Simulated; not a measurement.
## Molecular dynamics of BNH6O (part 1 of 4)

The run: molecular dynamics of BNH6O. Method and program: RKS PBE/def2-SVP.

It belongs to a series of runs on one base structure; here: dynamics from the highest image of the converged band. Figures and captions count atoms from 1; the log counts them from 0 in places.

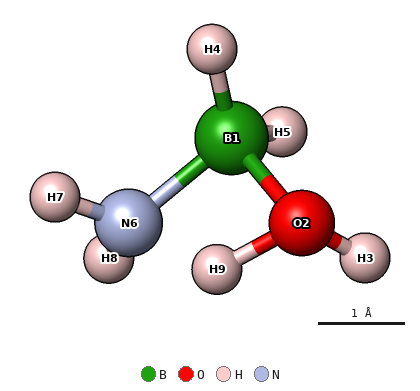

The starting structure (ball-and-stick view, seen at a tilt; atoms are numbered from 1 in the order of the input). Bond lengths as drawn: B–H 1.22 to 1.23 Å, B–N 1.57 Å, B–O 1.64 Å, H–N 1.03 Å and H–O 0.98 to 1.17 Å.

Input file
```yaml
crystal:
  periodic: [false, false, false]
  atoms:
    - { symbol: B, position_ang: [0.176096, 0.342012, 0.197016] }
    - { symbol: O, position_ang: [-0.292686, -0.218606, 1.663545] }
    - { symbol: H, position_ang: [-1.199929, -0.572897, 1.600717] }
    - { symbol: H, position_ang: [1.314984, -0.040915, -0.019286] }
    - { symbol: H, position_ang: [-0.684041, 0.066657, -0.634171] }
    - { symbol: "N", position_ang: [0.084917, 1.820626, 0.707446] }
    - { symbol: H, position_ang: [0.967379, 2.332677, 0.809256] }
    - { symbol: H, position_ang: [-0.603709, 2.427235, 0.250834] }
    - { symbol: H, position_ang: [-0.323313, 0.946613, 1.726643] }
basis:
  gaussian: { orbitals: def2-SVP }
hamiltonian:
  xc: pbe
md:
  timestep: 0.5
  n_steps: 200
  ensemble: nve
  temperature: 300.0
  initial_velocities: maxwell_boltzmann
  seed: 5715
```

Machine: 1 thread of Arm Neoverse V1, 24 GiB of memory available, shared host.

Launch command:
```bash
dft run input.yaml --threads 1 --pin off --max-ram 2048MiB --backend cpu --events-out ev --progress --plain --runs-dir out
```

Output
```
Engine: dft, aarch64-unknown-linux-gnu
Functional definition: PBE
  parameter kappa = 0.804
  parameter beta = 0.06672455060314922
  exchange = pbe_x(kappa = kappa, mu = beta*pi^2/3)
  correlation = pbe_c(beta = beta)
817 factors; their error is unknown
mean field evaluation 1: about -4294.4986 eV, gradient 6.4e1 eV
mean field evaluation 2: about -4277.1131 eV, gradient 1.1e2 eV
mean field evaluation 4: about -4302.8947 eV, gradient 3.7e0 eV
mean field evaluation 8: about -4302.9286 eV, gradient 1.3e-1 eV
mean field evaluation 16: about -4302.8982 eV, gradient 5.8e-5 eV
mean field -4302.89815676 eV, -158.1285906517 hartree, gradient 5.8e-5 eV, S^2 0.000000; 0 other end points of the search recorded, 0 dependent functions left out
the calculation of the forces begins
reference -4302.89818826 eV, -158.1285918092 hartree; 13, 13 occupied and 59, 59 virtual orbitals, 817 factors
md step     0: t =     0.00 fs  T =   300.0 K  F+E_penalty+E_count = -4302.89815676 eV  E_kin = 0.271446 eV  conserved = -4302.62671076 eV  (26 SCF iters)
these checks for a lower state are left out or cut short: starts, cluster_reference, orbital_swaps, neighbouring_geometries, increment
817 factors; their error is unknown
mean field -4302.88940144 eV, -158.1282688998 hartree, gradient 1.1e-5 eV, S^2 0.000000; 0 other end points of the search recorded, 0 dependent functions left out
the calculation of the forces begins
reference -4302.88943305 eV, -158.1282700614 hartree; 13, 13 occupied and 59, 59 virtual orbitals, 817 factors
md step     1: t =     0.50 fs  T =   290.5 K  F+E_penalty+E_count = -4302.88940144 eV  E_kin = 0.262875 eV  conserved = -4302.62652649 eV  (29 SCF iters)
[... from here on the SCF iterations and repeated set-up lines of each step are left out, up to the last step ...]
md step     2: t =     1.00 fs  T =   265.8 K  F+E_penalty+E_count = -4302.86651626 eV  E_kin = 0.240477 eV  conserved = -4302.62603882 eV  (30 SCF iters)
md step     3: t =     1.50 fs  T =   234.0 K  F+E_penalty+E_count = -4302.83715391 eV  E_kin = 0.211696 eV  conserved = -4302.62545770 eV  (30 SCF iters)
md step     4: t =     2.00 fs  T =   204.9 K  F+E_penalty+E_count = -4302.81043234 eV  E_kin = 0.185412 eV  conserved = -4302.62501998 eV  (31 SCF iters)
md step     5: t =     2.50 fs  T =   186.0 K  F+E_penalty+E_count = -4302.79323203 eV  E_kin = 0.168340 eV  conserved = -4302.62489238 eV  (31 SCF iters)
md step     6: t =     3.00 fs  T =   179.6 K  F+E_penalty+E_count = -4302.78759143 eV  E_kin = 0.162491 eV  conserved = -4302.62510060 eV  (31 SCF iters)
md step     7: t =     3.50 fs  T =   182.1 K  F+E_penalty+E_count = -4302.79028510 eV  E_kin = 0.164756 eV  conserved = -4302.62552922 eV  (31 SCF iters)
md step     8: t =     4.00 fs  T =   186.3 K  F+E_penalty+E_count = -4302.79459578 eV  E_kin = 0.168608 eV  conserved = -4302.62598817 eV  (31 SCF iters)
md step     9: t =     4.50 fs  T =   184.6 K  F+E_penalty+E_count = -4302.79330371 eV  E_kin = 0.167016 eV  conserved = -4302.62628814 eV  (31 SCF iters)
md step    10: t =     5.00 fs  T =   171.8 K  F+E_penalty+E_count = -4302.78171157 eV  E_kin = 0.155419 eV  conserved = -4302.62629218 eV  (30 SCF iters)
md step    11: t =     5.50 fs  T =   147.9 K  F+E_penalty+E_count = -4302.75981599 eV  E_kin = 0.133856 eV  conserved = -4302.62595997 eV  (31 SCF iters)
md step    12: t =     6.00 fs  T =   118.8 K  F+E_penalty+E_count = -4302.73287129 eV  E_kin = 0.107475 eV  conserved = -4302.62539598 eV  (31 SCF iters)
md step    13: t =     6.50 fs  T =    93.7 K  F+E_penalty+E_count = -4302.70965533 eV  E_kin = 0.084804 eV  conserved = -4302.62485160 eV  (31 SCF iters)
md step    14: t =     7.00 fs  T =    81.7 K  F+E_penalty+E_count = -4302.69856029 eV  E_kin = 0.073951 eV  conserved = -4302.62460888 eV  (31 SCF iters)
md step    15: t =     7.50 fs  T =    86.8 K  F+E_penalty+E_count = -4302.70332397 eV  E_kin = 0.078531 eV  conserved = -4302.62479300 eV  (31 SCF iters)
md step    16: t =     8.00 fs  T =   106.0 K  F+E_penalty+E_count = -4302.72114808 eV  E_kin = 0.095867 eV  conserved = -4302.62528152 eV  (31 SCF iters)
md step    17: t =     8.50 fs  T =   131.2 K  F+E_penalty+E_count = -4302.74451372 eV  E_kin = 0.118711 eV  conserved = -4302.62580223 eV  (27 SCF iters)
md step    18: t =     9.00 fs  T =   153.8 K  F+E_penalty+E_count = -4302.76530847 eV  E_kin = 0.139198 eV  conserved = -4302.62611008 eV  (31 SCF iters)
md step    19: t =     9.50 fs  T =   168.6 K  F+E_penalty+E_count = -4302.77865691 eV  E_kin = 0.152565 eV  conserved = -4302.62609225 eV  (30 SCF iters)
md step    20: t =    10.00 fs  T =   175.7 K  F+E_penalty+E_count = -4302.78478271 eV  E_kin = 0.159009 eV  conserved = -4302.62577357 eV  (30 SCF iters)
md step    21: t =    10.50 fs  T =   180.6 K  F+E_penalty+E_count = -4302.78868231 eV  E_kin = 0.163398 eV  conserved = -4302.62528449 eV  (29 SCF iters)
md step    22: t =    11.00 fs  T =   191.5 K  F+E_penalty+E_count = -4302.79806649 eV  E_kin = 0.173242 eV  conserved = -4302.62482489 eV  (30 SCF iters)
md step    23: t =    11.50 fs  T =   216.2 K  F+E_penalty+E_count = -4302.82019540 eV  E_kin = 0.195586 eV  conserved = -4302.62460929 eV  (30 SCF iters)
md step    24: t =    12.00 fs  T =   258.4 K  F+E_penalty+E_count = -4302.85855855 eV  E_kin = 0.233780 eV  conserved = -4302.62477865 eV  (30 SCF iters)
md step    25: t =    12.50 fs  T =   315.5 K  F+E_penalty+E_count = -4302.91075945 eV  E_kin = 0.285433 eV  conserved = -4302.62532651 eV  (30 SCF iters)
md step    26: t =    13.00 fs  T =   378.6 K  F+E_penalty+E_count = -4302.96870367 eV  E_kin = 0.342608 eV  conserved = -4302.62609603 eV  (30 SCF iters)
md step    27: t =    13.50 fs  T =   435.8 K  F+E_penalty+E_count = -4303.02112513 eV  E_kin = 0.394279 eV  conserved = -4302.62684636 eV  (30 SCF iters)
md step    28: t =    14.00 fs  T =   475.4 K  F+E_penalty+E_count = -4303.05744066 eV  E_kin = 0.430110 eV  conserved = -4302.62733094 eV  (30 SCF iters)
md step    29: t =    14.50 fs  T =   491.0 K  F+E_penalty+E_count = -4303.07164773 eV  E_kin = 0.444290 eV  conserved = -4302.62735754 eV  (29 SCF iters)
md step    30: t =    15.00 fs  T =   484.5 K  F+E_penalty+E_count = -4303.06519223 eV  E_kin = 0.438346 eV  conserved = -4302.62684625 eV  (29 SCF iters)
md step    31: t =    15.50 fs  T =   466.3 K  F+E_penalty+E_count = -4303.04781908 eV  E_kin = 0.421915 eV  conserved = -4302.62590441 eV  (30 SCF iters)
md step    32: t =    16.00 fs  T =   453.7 K  F+E_penalty+E_count = -4303.03536733 eV  E_kin = 0.410481 eV  conserved = -4302.62488615 eV  (28 SCF iters)
md step    33: t =    16.50 fs  T =   463.7 K  F+E_penalty+E_count = -4303.04391217 eV  E_kin = 0.419569 eV  conserved = -4302.62434292 eV  (29 SCF iters)
md step    34: t =    17.00 fs  T =   504.8 K  F+E_penalty+E_count = -4303.08146543 eV  E_kin = 0.456741 eV  conserved = -4302.62472441 eV  (29 SCF iters)
md step    35: t =    17.50 fs  T =   570.1 K  F+E_penalty+E_count = -4303.14178761 eV  E_kin = 0.515837 eV  conserved = -4302.62595049 eV  (29 SCF iters)
md step    36: t =    18.00 fs  T =   639.6 K  F+E_penalty+E_count = -4303.20605687 eV  E_kin = 0.578700 eV  conserved = -4302.62735737 eV  (26 SCF iters)
md step    37: t =    18.50 fs  T =   690.3 K  F+E_penalty+E_count = -4303.25275689 eV  E_kin = 0.624560 eV  conserved = -4302.62819651 eV  (29 SCF iters)
md step    38: t =    19.00 fs  T =   708.0 K  F+E_penalty+E_count = -4303.26877475 eV  E_kin = 0.640631 eV  conserved = -4302.62814401 eV  (29 SCF iters)
md step    39: t =    19.50 fs  T =   693.1 K  F+E_penalty+E_count = -4303.25447027 eV  E_kin = 0.627105 eV  conserved = -4302.62736544 eV  (29 SCF iters)
md step    40: t =    20.00 fs  T =   657.8 K  F+E_penalty+E_count = -4303.22145920 eV  E_kin = 0.595178 eV  conserved = -4302.62628138 eV  (29 SCF iters)
md step    41: t =    20.50 fs  T =   620.0 K  F+E_penalty+E_count = -4303.18631703 eV  E_kin = 0.560990 eV  conserved = -4302.62532683 eV  (29 SCF iters)
md step    42: t =    21.00 fs  T =   595.8 K  F+E_penalty+E_count = -4303.16386085 eV  E_kin = 0.539064 eV  conserved = -4302.62479655 eV  (29 SCF iters)
md step    43: t =    21.50 fs  T =   594.3 K  F+E_penalty+E_count = -4303.16248969 eV  E_kin = 0.537716 eV  conserved = -4302.62477337 eV  (29 SCF iters)
md step    44: t =    22.00 fs  T =   616.3 K  F+E_penalty+E_count = -4303.18279617 eV  E_kin = 0.557659 eV  conserved = -4302.62513685 eV  (29 SCF iters)
md step    45: t =    22.50 fs  T =   656.1 K  F+E_penalty+E_count = -4303.21931393 eV  E_kin = 0.593651 eV  conserved = -4302.62566259 eV  (29 SCF iters)
md step    46: t =    23.00 fs  T =   704.9 K  F+E_penalty+E_count = -4303.26392063 eV  E_kin = 0.637763 eV  conserved = -4302.62615772 eV  (29 SCF iters)
md step    47: t =    23.50 fs  T =   754.0 K  F+E_penalty+E_count = -4303.30883017 eV  E_kin = 0.682265 eV  conserved = -4302.62656545 eV  (29 SCF iters)
md step    48: t =    24.00 fs  T =   796.4 K  F+E_penalty+E_count = -4303.34758677 eV  E_kin = 0.720613 eV  conserved = -4302.62697365 eV  (29 SCF iters)
md step    49: t =    24.50 fs  T =   825.1 K  F+E_penalty+E_count = -4303.37399493 eV  E_kin = 0.746525 eV  conserved = -4302.62747032 eV  (28 SCF iters)
md step    50: t =    25.00 fs  T =   832.5 K  F+E_penalty+E_count = -4303.38117001 eV  E_kin = 0.753272 eV  conserved = -4302.62789850 eV  (28 SCF iters)
md step    51: t =    25.50 fs  T =   813.8 K  F+E_penalty+E_count = -4303.36412251 eV  E_kin = 0.736338 eV  conserved = -4302.62778467 eV  (28 SCF iters)
md step    52: t =    26.00 fs  T =   773.3 K  F+E_penalty+E_count = -4303.32645040 eV  E_kin = 0.699690 eV  conserved = -4302.62676015 eV  (28 SCF iters)
md step    53: t =    26.50 fs  T =   729.0 K  F+E_penalty+E_count = -4303.28483262 eV  E_kin = 0.659582 eV  conserved = -4302.62525062 eV  (28 SCF iters)
md step    54: t =    27.00 fs  T =   704.6 K  F+E_penalty+E_count = -4303.26203129 eV  E_kin = 0.637567 eV  conserved = -4302.62446444 eV  (28 SCF iters)
md step    55: t =    27.50 fs  T =   712.1 K  F+E_penalty+E_count = -4303.26951736 eV  E_kin = 0.644331 eV  conserved = -4302.62518673 eV  (26 SCF iters)
md step    56: t =    28.00 fs  T =   740.2 K  F+E_penalty+E_count = -4303.29654448 eV  E_kin = 0.669732 eV  conserved = -4302.62681219 eV  (28 SCF iters)
md step    57: t =    28.50 fs  T =   763.2 K  F+E_penalty+E_count = -4303.31864241 eV  E_kin = 0.690593 eV  conserved = -4302.62804905 eV  (28 SCF iters)
md step    58: t =    29.00 fs  T =   760.4 K  F+E_penalty+E_count = -4303.31622445 eV  E_kin = 0.688028 eV  conserved = -4302.62819660 eV  (28 SCF iters)
md step    59: t =    29.50 fs  T =   727.3 K  F+E_penalty+E_count = -4303.28553678 eV  E_kin = 0.658092 eV  conserved = -4302.62744516 eV  (28 SCF iters)
md step    60: t =    30.00 fs  T =   674.5 K  F+E_penalty+E_count = -4303.23668536 eV  E_kin = 0.610293 eV  conserved = -4302.62639201 eV  (28 SCF iters)
md step    61: t =    30.50 fs  T =   618.3 K  F+E_penalty+E_count = -4303.18504592 eV  E_kin = 0.559492 eV  conserved = -4302.62555368 eV  (28 SCF iters)
md step    62: t =    31.00 fs  T =   572.7 K  F+E_penalty+E_count = -4303.14337789 eV  E_kin = 0.518235 eV  conserved = -4302.62514337 eV  (28 SCF iters)
md step    63: t =    31.50 fs  T =   545.1 K  F+E_penalty+E_count = -4303.11831795 eV  E_kin = 0.493243 eV  conserved = -4302.62507492 eV  (28 SCF iters)
md step    64: t =    32.00 fs  T =   537.4 K  F+E_penalty+E_count = -4303.11135416 eV  E_kin = 0.486219 eV  conserved = -4302.62513506 eV  (28 SCF iters)
md step    65: t =    32.50 fs  T =   548.8 K  F+E_penalty+E_count = -4303.12175612 eV  E_kin = 0.496540 eV  conserved = -4302.62521594 eV  (28 SCF iters)
md step    66: t =    33.00 fs  T =   577.6 K  F+E_penalty+E_count = -4303.14806988 eV  E_kin = 0.522638 eV  conserved = -4302.62543230 eV  (28 SCF iters)
md step    67: t =    33.50 fs  T =   619.5 K  F+E_penalty+E_count = -4303.18652534 eV  E_kin = 0.560524 eV  conserved = -4302.62600163 eV  (28 SCF iters)
md step    68: t =    34.00 fs  T =   664.4 K  F+E_penalty+E_count = -4303.22814488 eV  E_kin = 0.601184 eV  conserved = -4302.62696068 eV  (28 SCF iters)
md step    69: t =    34.50 fs  T =   697.0 K  F+E_penalty+E_count = -4303.25863679 eV  E_kin = 0.630672 eV  conserved = -4302.62796498 eV  (28 SCF iters)
md step    70: t =    35.00 fs  T =   702.3 K  F+E_penalty+E_count = -4303.26387055 eV  E_kin = 0.635498 eV  conserved = -4302.62837237 eV  (28 SCF iters)
md step    71: t =    35.50 fs  T =   676.2 K  F+E_penalty+E_count = -4303.23945135 eV  E_kin = 0.611807 eV  conserved = -4302.62764439 eV  (28 SCF iters)
md step    72: t =    36.00 fs  T =   632.4 K  F+E_penalty+E_count = -4303.19813327 eV  E_kin = 0.572194 eV  conserved = -4302.62593972 eV  (28 SCF iters)
md step    73: t =    36.50 fs  T =   599.1 K  F+E_penalty+E_count = -4303.16648696 eV  E_kin = 0.542102 eV  conserved = -4302.62438533 eV  (28 SCF iters)
md step    74: t =    37.00 fs  T =   600.8 K  F+E_penalty+E_count = -4303.16789032 eV  E_kin = 0.543608 eV  conserved = -4302.62428261 eV  (25 SCF iters)
md step    75: t =    37.50 fs  T =   638.9 K  F+E_penalty+E_count = -4303.20385935 eV  E_kin = 0.578122 eV  conserved = -4302.62573724 eV  (28 SCF iters)
md step    76: t =    38.00 fs  T =   690.8 K  F+E_penalty+E_count = -4303.25256497 eV  E_kin = 0.625034 eV  conserved = -4302.62753086 eV  (28 SCF iters)
md step    77: t =    38.50 fs  T =   727.0 K  F+E_penalty+E_count = -4303.28626049 eV  E_kin = 0.657828 eV  conserved = -4302.62843200 eV  (28 SCF iters)
md step    78: t =    39.00 fs  T =   731.1 K  F+E_penalty+E_count = -4303.28966674 eV  E_kin = 0.661504 eV  conserved = -4302.62816237 eV  (27 SCF iters)
md step    79: t =    39.50 fs  T =   704.9 K  F+E_penalty+E_count = -4303.26505328 eV  E_kin = 0.637823 eV  conserved = -4302.62722999 eV  (27 SCF iters)
md step    80: t =    40.00 fs  T =   662.1 K  F+E_penalty+E_count = -4303.22540555 eV  E_kin = 0.599114 eV  conserved = -4302.62629139 eV  (28 SCF iters)
md step    81: t =    40.50 fs  T =   617.9 K  F+E_penalty+E_count = -4303.18473668 eV  E_kin = 0.559049 eV  conserved = -4302.62568743 eV  (29 SCF iters)
md step    82: t =    41.00 fs  T =   582.7 K  F+E_penalty+E_count = -4303.15260686 eV  E_kin = 0.527221 eV  conserved = -4302.62538542 eV  (28 SCF iters)
md step    83: t =    41.50 fs  T =   562.3 K  F+E_penalty+E_count = -4303.13400453 eV  E_kin = 0.508758 eV  conserved = -4302.62524675 eV  (29 SCF iters)
md step    84: t =    42.00 fs  T =   558.9 K  F+E_penalty+E_count = -4303.13098979 eV  E_kin = 0.505712 eV  conserved = -4302.62527762 eV  (29 SCF iters)
md step    85: t =    42.50 fs  T =   571.4 K  F+E_penalty+E_count = -4303.14261087 eV  E_kin = 0.517016 eV  conserved = -4302.62559497 eV  (28 SCF iters)
md step    86: t =    43.00 fs  T =   593.7 K  F+E_penalty+E_count = -4303.16344669 eV  E_kin = 0.537221 eV  conserved = -4302.62622596 eV  (28 SCF iters)
md step    87: t =    43.50 fs  T =   615.0 K  F+E_penalty+E_count = -4303.18349389 eV  E_kin = 0.556482 eV  conserved = -4302.62701188 eV  (28 SCF iters)
md step    88: t =    44.00 fs  T =   622.4 K  F+E_penalty+E_count = -4303.19081395 eV  E_kin = 0.563157 eV  conserved = -4302.62765744 eV  (28 SCF iters)
md step    89: t =    44.50 fs  T =   606.2 K  F+E_penalty+E_count = -4303.17628038 eV  E_kin = 0.548477 eV  conserved = -4302.62780320 eV  (28 SCF iters)
md step    90: t =    45.00 fs  T =   565.8 K  F+E_penalty+E_count = -4303.13912689 eV  E_kin = 0.511977 eV  conserved = -4302.62714995 eV  (28 SCF iters)
md step    91: t =    45.50 fs  T =   514.2 K  F+E_penalty+E_count = -4303.09102059 eV  E_kin = 0.465245 eV  conserved = -4302.62577588 eV  (28 SCF iters)
md step    92: t =    46.00 fs  T =   474.7 K  F+E_penalty+E_count = -4303.05396027 eV  E_kin = 0.429513 eV  conserved = -4302.62444696 eV  (27 SCF iters)
md step    93: t =    46.50 fs  T =   468.6 K  F+E_penalty+E_count = -4303.04829634 eV  E_kin = 0.424044 eV  conserved = -4302.62425260 eV  (27 SCF iters)
md step    94: t =    47.00 fs  T =   498.9 K  F+E_penalty+E_count = -4303.07695032 eV  E_kin = 0.451436 eV  conserved = -4302.62551418 eV  (27 SCF iters)
md step    95: t =    47.50 fs  T =   545.7 K  F+E_penalty+E_count = -4303.12106087 eV  E_kin = 0.493754 eV  conserved = -4302.62730672 eV  (27 SCF iters)
md step    96: t =    48.00 fs  T =   580.2 K  F+E_penalty+E_count = -4303.15334909 eV  E_kin = 0.524975 eV  conserved = -4302.62837410 eV  (27 SCF iters)
md step    97: t =    48.50 fs  T =   583.9 K  F+E_penalty+E_count = -4303.15659087 eV  E_kin = 0.528360 eV  conserved = -4302.62823090 eV  (27 SCF iters)
md step    98: t =    49.00 fs  T =   557.2 K  F+E_penalty+E_count = -4303.13144702 eV  E_kin = 0.504159 eV  conserved = -4302.62728807 eV  (27 SCF iters)
md step    99: t =    49.50 fs  T =   513.7 K  F+E_penalty+E_count = -4303.09108055 eV  E_kin = 0.464825 eV  conserved = -4302.62625603 eV  (27 SCF iters)
md step   100: t =    50.00 fs  T =   469.9 K  F+E_penalty+E_count = -4303.05077583 eV  E_kin = 0.425197 eV  conserved = -4302.62557834 eV  (27 SCF iters)
md step   101: t =    50.50 fs  T =   437.2 K  F+E_penalty+E_count = -4303.02094011 eV  E_kin = 0.395628 eV  conserved = -4302.62531228 eV  (29 SCF iters)
md step   102: t =    51.00 fs  T =   420.3 K  F+E_penalty+E_count = -4303.00568407 eV  E_kin = 0.380341 eV  conserved = -4302.62534310 eV  (29 SCF iters)
md step   103: t =    51.50 fs  T =   418.6 K  F+E_penalty+E_count = -4303.00427866 eV  E_kin = 0.378716 eV  conserved = -4302.62556309 eV  (29 SCF iters)
md step   104: t =    52.00 fs  T =   427.7 K  F+E_penalty+E_count = -4303.01287180 eV  E_kin = 0.386982 eV  conserved = -4302.62588976 eV  (30 SCF iters)
md step   105: t =    52.50 fs  T =   441.7 K  F+E_penalty+E_count = -4303.02592885 eV  E_kin = 0.399674 eV  conserved = -4302.62625493 eV  (30 SCF iters)
md step   106: t =    53.00 fs  T =   454.0 K  F+E_penalty+E_count = -4303.03743950 eV  E_kin = 0.410823 eV  conserved = -4302.62661661 eV  (30 SCF iters)
md step   107: t =    53.50 fs  T =   458.5 K  F+E_penalty+E_count = -4303.04176535 eV  E_kin = 0.414837 eV  conserved = -4302.62692837 eV  (29 SCF iters)
```

The PBE/def2-SVP dynamics run behind this (9 atoms in its input) took 5.3 min (wall time) on one thread of Arm Neoverse V1. The machine was shared, and the program was a development build.
